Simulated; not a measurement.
# Layer-resolved density of states of Cs/Hf(0001)

The density of states of Cs/Hf(0001), projected onto the atoms of each layer (PBE, 6 × 6 k-points in the plane). Symbols along the top name the layers, the dashed line is the Fermi level. The brightest or darkest 1 % of values share one colour.

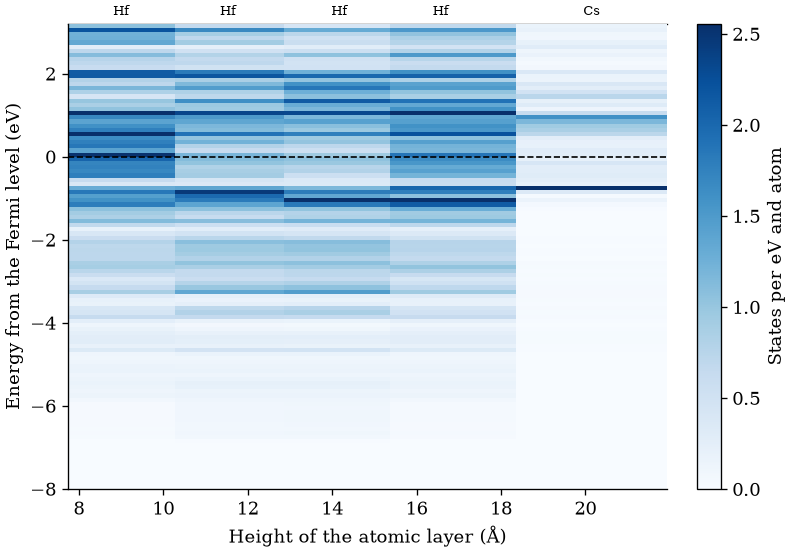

Within 1 eV of the Fermi level the Hf layer at 9.0 Å has the most states, 1.65 per eV and atom, and the Cs layer at 20.1 Å (one atom a cell, where full layers have four) the fewest, 0.61. There is one Cs atom to 35.5 Å² of surface. Cs sits on the upper face alone, in fcc hollows; whether it would rather sit elsewhere isn't told here. The lower face is bare. Only some of the empty bands were computed, so the map stops below the last of them and may lack states near its top. Spin–orbit coupling is left out.

The run (relaxation of atoms and DOS, PBE, CsHf16, 17 atoms, k-mesh 6×6×1, cutoff 420 eV) took 7.8 min on 4 threads of Arm Neoverse V1, shared host.
